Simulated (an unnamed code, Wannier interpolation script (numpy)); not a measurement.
# 1 ML V on Ir(001), 1 substrate layers: intrinsic spin Hall effect

Wanted: a Wannier model of 1 ML V on Ir(001), 1 substrate layers with spin–orbit coupling and its spin Hall conductivity.

Program: the unnamed code. Level of theory: PBEsol, plane waves, spinors with spin–orbit coupling; Wannier interpolation. Results are calculated unless marked as measured.

## Step 1: Set-up

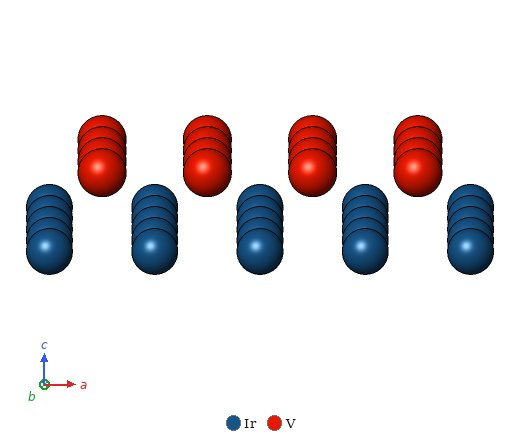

The cell as given, nearly edge on (iridium blue, vanadium red). 4×4×1 cells are drawn. Some periodic images of atoms are drawn too.

The cell holds 2 atoms: 1 Ir and 1 V. Cell: a = 2.709 Å, b = 2.709 Å, c = 15.895 Å, α = 90.0°, β = 90.0°, γ = 90.0°. pseudomorphic film on a typed substrate lattice, hard-sphere layer spacings, unrelaxed, 14 A of vacuum. Vacuum lies along c.

 

## Step 2: Self-consistent run

Without spin–orbit coupling the anomalous Hall conductivity of a collinear magnet vanishes, so the run uses two-component states. It also sets the energy scale for the windows of the Wannier step. With the coupling on, the direction of the moments lowers the symmetry and decides which components may be finite. A path through the zone is solved too, as a test for the model.

Starting order: parallel moments, majority spin along (0.00, 0.00, 1.00).

The input, input.yaml:

```yaml
crystal:
  lattice:
    - [2.709068, 0.0, 0.0]
    - [0.0, 2.709068, 0.0]
    - [0.0, 0.0, 15.89499]
  atoms:
    - { symbol: Ir, position: [0.0, 0.0, 0.44039], spin: 1.0, spin_axis: [0.0, 0.0, 1.0] }
    - { symbol: V, position: [0.5, 0.5, 0.55961], spin: 1.5, spin_axis: [0.0, 0.0, 1.0] }
kpoints:
  mp_grid: { grid: [8, 8, 1] }
  band_path:
    path: [[0.0, 0.0, 0.0], [0.0, 0.5, 0.0], [0.5, 0.5, 0.0], [0.0, 0.0, 0.0]]
    npoints: 15
scf:
  occupations: { method: fermi_dirac, width: 0.05 }
  n_extra_bands: 24
  max_iter: 120
hamiltonian:
  xc: pbesol
  pseudopotentials: { kind: nc_fr }
magnetization:
  noncollinear: true
  spin_orbit: true
basis:
  ecutwfc: 910.0
output:
  write_bands: true
  eigenvalues: true
checkpoint:
  write: ck
```

On the command line:

```sh
$ dft run input.yaml --threads 2 --pin off --max-ram 6144MiB --backend cpu --events-out ev --progress --plain --runs-dir out
```

Numbers of over 12 decimals in the logs are rounded to 6 here.

Log:

```text
Warning: basis.ecutwfc = 910 eV is below the records' recommended 1142.878222 eV, and the density's cutoff is lower with it unless basis.ecutrho_ratio is high enough to keep the records' density cutoff: compare with a run at a higher cutoff
scf.n_extra_bands = 24 over 30 filled bands (N_el = 30.0): the run solves 54 bands
Engine: dft, aarch64-unknown-linux-gnu
Pseudopotentials: kind: nc_fr
Pseudopotential: Ir, nc_fr, valence charge 17, recommended cutoff 925.187132 eV (normal), Ir.nc_fr.paw (PseudoDojo's, or run here from an input of PseudoDojo's: the run reads no file of this project's for it)
Pseudopotential: V, nc_fr, valence charge 13, recommended cutoff 1142.878222 eV (normal), V.nc_fr.paw (PseudoDojo's, or run here from an input of PseudoDojo's: the run reads no file of this project's for it)
Functional definition: PBEsol
  exchange = pbesol_x
  correlation = pbesol_c
Crystal: 2 atoms, lattice volume = 116.654 Å³
Basis set: ecut = 910 eV, 7263 PW (Γ)
Bands: 54, of which v1, the nominal top of the filled ones, is band 30 counted from 1 (29 counted from 0)
Symmetry: 4 space group operations + 4 with time reversal
Magnetic group: BNS 99.167 (UNI 827), of the structure as read, at distance tolerance 4.9e-5 Å
k-points: 15 of 64 (time reversal used)
Projection manifold: j_resolved (fully-relativistic pseudo-atomic orbitals)
Non-local potential: Ir, projectors of the file, l = 0: 2, l = 1: 4, l = 2: 4, l = 3: 4
Non-local potential: V, projectors of the file, l = 0: 2, l = 1: 4, l = 2: 4
Initial density: superposition of atomic densities (neutral atoms: chi_scale 0, normalization atom)
Starting moments: Σ|m| = 2.5 μB on 2 of 2 sites
Initial wavefunctions: pseudopotential atomic-orbital guess
Functional: x = pbesol(κ = 0.804, μ = 0.123457), c = pbesol(β = 0.046)
SCF iter   1: F=—  HF=-5142.697054 eV  |F-HF|=—  |Δ(HF+E_count)|=         —  Δρ=5.09e-2  dr2=5.64e0  dr2_m=6.94e-1  ethr=3.10e-3  |M|=1.39e0 ∫|m|=1.40e0 μB  |m|>n=1.2e-1 m-floor=1.2e-1 τ_xc=0.0e0 mc-row=1.2e-1  β_m=0.30  ⟨swp⟩=15.1  Hψ=7246  notcnv=0  defer=134
preconditioner: auto → none  [metal: Δε(μ)=0.055 eV  Ē_g=9.394 eV  σ=0.050 eV  W_gap=0.27  n_scr=10 (ndim 8)  ℏωp=12.9 eV  f_vac=0.615  D(μ)=3.01/eV (n_scr^D=10)  sad-step TF]
SCF iter   2: F=—  HF=-5142.262725 eV  |F-HF|=—  |Δ(HF+E_count)|=   4.34e-1  Δρ=3.86e-2  dr2=3.60e0  dr2_m=3.98e-1  ethr=3.10e-3  |M|=1.31e0 ∫|m|=1.32e0 μB  |m|>n=5.1e-2 m-floor=5.2e-2 τ_xc=1.3e-3 mc-row=5.2e-2 uncertified=20  β_m=0.30  ⟨swp⟩=2.6  Hψ=1120  notcnv=0  defer=185
SCF iter   3: F=—  HF=-5143.632383 eV  |F-HF|=—  |Δ(HF+E_count)|=    1.37e0  Δρ=1.17e-1  dr2=7.56e1  dr2_m=1.47e-1  ethr=3.10e-3  |M|=1.60e0 ∫|m|=1.61e0 μB  |m|>n=7.7e-5 m-floor=7.7e-5 τ_xc=3.8e-3 mc-row=7.7e-5 uncertified=10995  β_m=0.30  ⟨swp⟩=5.8  Hψ=1631  notcnv=0  defer=185
SCF iter   4: F=—  HF=-5141.770262 eV  |F-HF|=—  |Δ(HF+E_count)|=    1.86e0  Δρ=3.32e-2  dr2=4.83e0  dr2_m=1.94e-1  ethr=3.10e-3  |M|=1.15e0 ∫|m|=1.16e0 μB  |m|>n=7.1e-3 m-floor=1.4e-2 τ_xc=4.3e-3 mc-row=1.4e-2 uncertified=5509  β_m=0.30  ⟨swp⟩=3.7  Hψ=1424  notcnv=0  defer=184
SCF iter   5: F=—  HF=-5141.622081 eV  |F-HF|=—  |Δ(HF+E_count)|=   1.48e-1  Δρ=1.99e-2  dr2=1.33e-1  dr2_m=1.06e-1  ethr=3.10e-3  |M|=1.09e0 ∫|m|=1.12e0 μB  |m|>n=1.0e-2 m-floor=1.2e-2 τ_xc=3.0e-3 mc-row=1.2e-2 uncertified=3792  β_m=0.30  ⟨swp⟩=3.1  Hψ=1374  notcnv=0  defer=194
SCF iter   6: F=—  HF=-5141.619852 eV  |F-HF|=—  |Δ(HF+E_count)|=   2.23e-3  Δρ=1.45e-2  dr2=7.41e-2  dr2_m=5.64e-2  ethr=4.43e-4  |M|=1.06e0 ∫|m|=1.09e0 μB  |m|>n=6.6e-3 m-floor=1.2e-2 τ_xc=2.5e-3 mc-row=1.2e-2 uncertified=12413  β_m=0.30  ⟨swp⟩=4.5  Hψ=1639  notcnv=0  defer=196
SCF iter   7: F=—  HF=-5141.613379 eV  |F-HF|=—  |Δ(HF+E_count)|=   6.47e-3  Δρ=1.28e-2  dr2=2.67e-3  dr2_m=4.35e-2  ethr=2.47e-4  |M|=9.80e-1 ∫|m|=1.03e0 μB  |m|>n=1.7e-2 m-floor=3.1e-2 τ_xc=2.2e-3 mc-row=3.1e-2 uncertified=14251  β_m=0.30  ⟨swp⟩=3.2  Hψ=1265  notcnv=0  defer=190
SCF iter   8: F=—  HF=-5141.619768 eV  |F-HF|=—  |Δ(HF+E_count)|=   6.39e-3  Δρ=1.04e-2  dr2=3.50e-4  dr2_m=2.92e-2  ethr=8.89e-6  |M|=9.34e-1 ∫|m|=9.94e-1 μB  |m|>n=2.6e-2 m-floor=4.8e-2 τ_xc=2.0e-3 mc-row=4.8e-2 uncertified=13055  β_m=0.30  ⟨swp⟩=3.0  Hψ=1238  notcnv=0  defer=186
SCF iter   9: F=—  HF=-5141.624373 eV  |F-HF|=—  |Δ(HF+E_count)|=   4.60e-3  Δρ=8.84e-3  dr2=2.41e-5  dr2_m=2.09e-2  ethr=1.17e-6  |M|=8.89e-1 ∫|m|=9.62e-1 μB  |m|>n=2.0e-2 m-floor=3.8e-2 τ_xc=1.9e-3 mc-row=3.8e-2 uncertified=14030  β_m=0.30  ⟨swp⟩=2.7  Hψ=1126  notcnv=0  defer=186
Mixer restart at iter 9: flushing history
spin-set hold released at iteration 9 (site moments contracting): the magnetisation degrees of freedom join the quasi-Newton model from the next iteration; the mixer history was flushed
[...]
SCF iter  29: F=—  HF=-5141.661364 eV  |F-HF|=—  |Δ(HF+E_count)|=   2.07e-7  Δρ=1.53e-5  dr2=8.80e-7  dr2_m=7.77e-8  ethr=2.01e-9  |M|=7.19e-2 ∫|m|=7.43e-2 μB  |m|>n=0.0e0 m-floor=0.0e0 τ_xc=4.6e-5 mc-row=0.0e0  β_m=0.56  ⟨swp⟩=2.9  Hψ=1135  notcnv=0  defer=189
SCF iter  30: F=—  HF=-5141.661364 eV  |F-HF|=—  |Δ(HF+E_count)|=   5.79e-8  Δρ=1.00e-5  dr2=3.26e-7  dr2_m=3.51e-8  ethr=2.01e-9  |M|=7.00e-2 ∫|m|=7.23e-2 μB  |m|>n=0.0e0 m-floor=0.0e0 τ_xc=4.9e-5 mc-row=0.0e0 uncertified=1  β_m=0.53  ⟨swp⟩=3.5  Hψ=1181  notcnv=0  defer=189
SCF iter  31: F=—  HF=-5141.661364 eV  |F-HF|=—  |Δ(HF+E_count)|=   1.69e-7  Δρ=6.67e-6  dr2=2.05e-8  dr2_m=1.28e-8  ethr=3.33e-10  |M|=6.68e-2 ∫|m|=6.90e-2 μB  |m|>n=0.0e0 m-floor=0.0e0 τ_xc=4.7e-5 mc-row=0.0e0 uncertified=1  β_m=0.71  ⟨swp⟩=20.3  Hψ=7363  notcnv=0
SCF iter  32: F=—  HF=-5141.661364 eV  |F-HF|=—  |Δ(HF+E_count)|=   2.89e-8  Δρ=9.30e-6  dr2=3.42e-7  dr2_m=5.11e-9  ethr=6.85e-11  |M|=6.69e-2 ∫|m|=6.90e-2 μB  |m|>n=0.0e0 m-floor=0.0e0 τ_xc=4.5e-5 mc-row=0.0e0  β_m=0.48  ⟨swp⟩=5.5  Hψ=2275  notcnv=0  recentre
SCF iter  33: F=—  HF=-5141.661364 eV  |F-HF|=—  |Δ(HF+E_count)|=   3.86e-8  Δρ=4.08e-6  dr2=1.39e-8  dr2_m=4.69e-9  ethr=6.85e-11  |M|=6.78e-2 ∫|m|=6.99e-2 μB  |m|>n=0.0e0 m-floor=0.0e0 τ_xc=4.2e-5 mc-row=0.0e0  β_m=0.41  ⟨swp⟩=4.3  Hψ=2864  notcnv=0
SCF iter  34: F=—  HF=-5141.661364 eV  |F-HF|=—  |Δ(HF+E_count)|=   1.56e-7  Δρ=1.84e-6  dr2=8.84e-10  dr2_m=1.38e-9  ethr=4.65e-11  |M|=7.17e-2 ∫|m|=7.40e-2 μB  |m|>n=0.0e0 m-floor=0.0e0 τ_xc=5.1e-5 mc-row=0.0e0  β_m=0.60  ⟨swp⟩=8.8  Hψ=3537  notcnv=0
SCF iter  35: F=—  HF=-5141.661364 eV  |F-HF|=—  |Δ(HF+E_count)|=   1.49e-8  Δρ=1.38e-6  dr2=1.12e-10  dr2_m=7.61e-10  ethr=2.95e-12  |M|=7.27e-2 ∫|m|=7.50e-2 μB  |m|>n=0.0e0 m-floor=0.0e0 τ_xc=5.2e-5 mc-row=0.0e0  β_m=0.80  ⟨swp⟩=6.9  Hψ=2905  notcnv=0
SCF iter  36: F=—  HF=-5141.661364 eV  |F-HF|=—  |Δ(HF+E_count)|=   4.37e-9  Δρ=5.30e-7  dr2=7.04e-10  dr2_m=7.00e-11  ethr=1.00e-12  |M|=7.39e-2 ∫|m|=7.62e-2 μB  |m|>n=0.0e0 m-floor=0.0e0 τ_xc=5.4e-5 mc-row=0.0e0  β_m=0.70  ⟨swp⟩=8.4  Hψ=3654  notcnv=0
SCF iter  37: F=—  HF=-5141.661364 eV  |F-HF|=—  |Δ(HF+E_count)|=  2.56e-10  Δρ=6.14e-7  dr2=1.99e-9  dr2_m=3.28e-11  ethr=1.00e-12  |M|=7.40e-2 ∫|m|=7.63e-2 μB  |m|>n=0.0e0 m-floor=0.0e0 τ_xc=5.4e-5 mc-row=0.0e0  β_m=0.52  ⟨swp⟩=6.1  Hψ=2511  notcnv=0  recentre
SCF iter  38: F=-5141.661364 eV  HF=-5141.661364 eV  |F-HF|=9.09e-12  |Δ(HF+E_count)|=  5.81e-10  Δρ=1.93e-7  dr2=4.81e-11  dr2_m=1.03e-11  ethr=1.00e-12  |M|=7.37e-2 ∫|m|=7.60e-2 μB  |m|>n=0.0e0 m-floor=0.0e0 τ_xc=5.3e-5 mc-row=0.0e0  ⟨swp⟩=6.4  Hψ=2462  notcnv=0
SCF 1 converged in 38 iterations: F = -5141.661364 eV  dr2 = 4.81e-11
NSCF: frozen V_eff on 46 k-points
SCF converged after 38 iterations
Magnetization: |M| = 0.0737 μB,  M = (+0.0000, -0.0000, +0.0737) μB
Absolute magnetization: 0.0760 μB (∫|m|)
  site 0: m = (-0.0000, -0.0000, +0.0046) μB, |m| = 0.0046 μB  (R = 1.11 Å)
  site 1: m = (+0.0000, -0.0000, +0.0448) μB, |m| = 0.0448 μB  (R = 1.11 Å)
Free energy (F): -5141.661364 eV
Harris-Foulkes:  -5141.661364 eV  (|F-HF|=9.09e-12)
Internal energy: -5141.635252 eV  (E = F + TS)
E sigma→0 (E₀):  -5141.648308 eV
Entropy (-TS):   -0.026113 eV (-13.056 meV/atom)
Fermi energy:    1.449591 eV
--- Per-component energies (eV) ---
  E_band       = -828.277238
  E_kinetic    = 1699.292990
  E_local      = -20956.153972  (includes V_loc(G=0)·N_el)
  E_nonlocal   = 163.916459
  E_hartree    = 9497.621260
  E_xc         = -896.758924
  E_vxc        = -730.574443  (∫ρ·V_xc dr)
  E_ewald      = 5350.446934
  E_smearing   = -0.026113  (= −TS)
  E_closure    = 0.000000  (closes the sum)
  Σ components = -5141.661364   (vs F -5141.661364, Δ=0.00e0)
--- Band table (eV; the first three rows and the last of 15) ---
  k-point 0: bands = [... 26 lower, 0.5950, 0.6012, 0.8033, 0.8136, 1.3333, 1.4086, 2.3119, 2.3123, ... 20 higher]
  k-point 1: bands = [... 26 lower, 0.4394, 0.6394, 0.9889, 1.1109, 1.4147, 1.5246, 1.8158, 2.0032, ... 20 higher]
  k-point 2: bands = [... 26 lower, 0.7841, 0.8334, 0.9113, 0.9784, 1.0287, 1.2887, 1.8147, 1.8573, ... 20 higher]
  k-point 14: bands = [... 26 lower, 1.9141, 1.9539, 2.2030, 2.2059, 2.9294, 3.0021, 4.0554, 4.0594, ... 20 higher]
```

The job ended after 3.8 min (2 threads of Arm Neoverse V2, shared host; peak memory 1.2 GiB; 7.6 min of CPU time).

Numbers from this step:

- Fermi energy: 1.450 eV
- magnetization: 0.07373 μB

Spin moment about the atom, smooth weight 0.5 Å wide by atom:

| atom | x (μB) | y (μB) | z (μB) | size |
| --- | --- | --- | --- | --- |
| Ir1 | 0.0000 | 0.0000 | 0.0044 | 0.0044 |
| V2 | 0.0000 | 0.0000 | 0.0429 | 0.0429 |

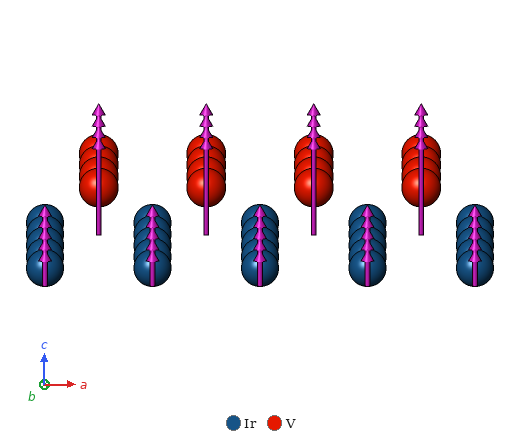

Spin moment about the atom, smooth weight 0.5 Å wide as arrows, the longest 0.0429 μB. Each arrow also spans its atom, so small moments look longer than they are. 4×4×1 cells are drawn. Some periodic images of atoms are drawn too.

The largest moment falls to 0.043 μB, under the 0.15 μB that was set as the limit, so the next steps treat the state as non-magnetic and average over time reversal.

The cutoff lies under the one recommended for these potentials, to save time; total energies need not be converged at it.

## Step 3: Overlaps and projections

The dense sums are done on a tight-binding model made from this coarse mesh. The frozen window covers the Fermi energy, where the model has to be best; the outer window reaches high to give the trial orbitals states to project on.

Trial orbitals: Ir 6s, Ir 6p, Ir 5d, V 4s, V 4p and V 3d (36 spinor functions). The windows are counted from the Fermi energy of the run before: outer to 38.0 eV above it, frozen to 3.0 eV.

input.yaml, the sections that differ from step 2:

```yaml
kpoints:
  mp_grid: { grid: [8, 8, 1] }
checkpoint:
  read: ck
  post_process_only: true
output:
  wannier:
    kmesh: [5, 5, 1]
    projections:
      - { species: Ir, l: s, shell: 6 }
      - { species: Ir, l: p, shell: 6 }
      - { species: Ir, l: d, shell: 5 }
      - { species: V, l: s, shell: 4 }
      - { species: V, l: p, shell: 4 }
      - { species: V, l: d, shell: 3 }
    seedname: w
    disentanglement: { window: [-6.05, 39.45], frozen_window: [-6.05, 4.45] }
# crystal, scf, hamiltonian, magnetization, basis: as in step 2
```

Log:

```text
[...]
Ir: the file doesn't list 6p, so it is added from the neutral free atom
V: the file doesn't list 4p, so it is added from the neutral free atom
[...]
Crystal: 2 atoms, lattice volume = 116.654 Å³
Basis set: ecut = 910 eV, 7263 PW (Γ)
Bands: 54, of which v1, the nominal top of the filled ones, is band 30 counted from 1 (29 counted from 0)
Symmetry: 4 space group operations + 4 with time reversal
[...]
k-points: 15 of 64 (time reversal used)
Projection manifold: j_resolved (fully-relativistic pseudo-atomic orbitals)
[...]
Stability of the state it starts from, as read at its close in the noncollinear treatment: not read negative (Ritz values of 1 − χ₀K, real part plus size of imaginary part, from 0.012 to 0.018, by its mixing steps under the symmetry group of the SCF that read it)
Starting moments: Σ|m| = 2.5 μB on 2 of 2 sites; this step starts from the density that it was given
[...]
NSCF: frozen V_eff on 15 k-points
SCF 1: post-processed at a frozen density
[...]
the Wannier pass solved 8 of the 25 points of its mesh, and has the states at the others by symmetry: states obtained by the crystal's operations at points that were solved too leave a residual of 1.97e-13 eV (read by the count's bands and the next), within 1.11e-5 eV
[...]
post-processed at a frozen density (a non-self-consistent diagonalisation pass)
Frozen density: held to its close (this run's Kohn–Sham map moves it by 1.003 times the closing residual that it is held to, a close tighter than 2.5e-8 e/Å³ being held as that figure; up to 4 times is held)
Magnetization: |M| = 0.0737 μB,  M = (+0.0000, -0.0000, +0.0737) μB
Absolute magnetization: 0.0760 μB (∫|m|)
  site 0: m = (-0.0000, -0.0000, +0.0046) μB, |m| = 0.0046 μB  (R = 1.11 Å)
  site 1: m = (+0.0000, -0.0000, +0.0448) μB, |m| = 0.0448 μB  (R = 1.11 Å)
Free energy (F): -5141.661364 eV
[...]
Internal energy: -5141.635252 eV  (E = F + TS)
E sigma→0 (E₀):  -5141.648308 eV
Entropy (-TS):   -0.026113 eV (-13.056 meV/atom)
Fermi energy:    1.449591 eV
[...]
--- Band table (eV; the first three rows and the last of 15) ---
  k-point 0: bands = [... 26 lower, 0.5950, 0.6012, 0.8033, 0.8136, 1.3333, 1.4086, 2.3119, 2.3123, ... 20 higher]
  k-point 1: bands = [... 26 lower, 0.4394, 0.6394, 0.9889, 1.1109, 1.4147, 1.5246, 1.8158, 2.0032, ... 20 higher]
  k-point 2: bands = [... 26 lower, 0.7841, 0.8334, 0.9113, 0.9784, 1.0287, 1.2887, 1.8147, 1.8573, ... 20 higher]
  k-point 14: bands = [... 26 lower, 1.9141, 1.9539, 2.2030, 2.2059, 2.9294, 3.0021, 4.0554, 4.0594, ... 20 higher]
```

Run time: 7.6 min. Hardware: 2 threads; peak memory 2.1 GiB; 15 min of CPU time.

The run wrote the overlaps, projections and energies for the next step.

(Continued in part 2 of 2.)

[Logs and program files are shortened in this print: banners, set-up blocks, solver, clock and traceback lines can be left out without a mark of their own.]

[Logs are printed without paths, hosts, clocks, repeated set-up lines and the standing remarks that a program may print on its own settings, such as how far it seeks lower states.]

[Hosts, paths, dates, database ids (printed as entryN), source tags and the programs' standing remarks are cut or masked in the printed files.]

[Where a cell is said to come from a database of computed structures, the database is the Materials Project.]

[Lattice constants of own cells that a recipe calls measured were typed without a cited source.]

[This study's Quantum ESPRESSO runs used version 7.5.]
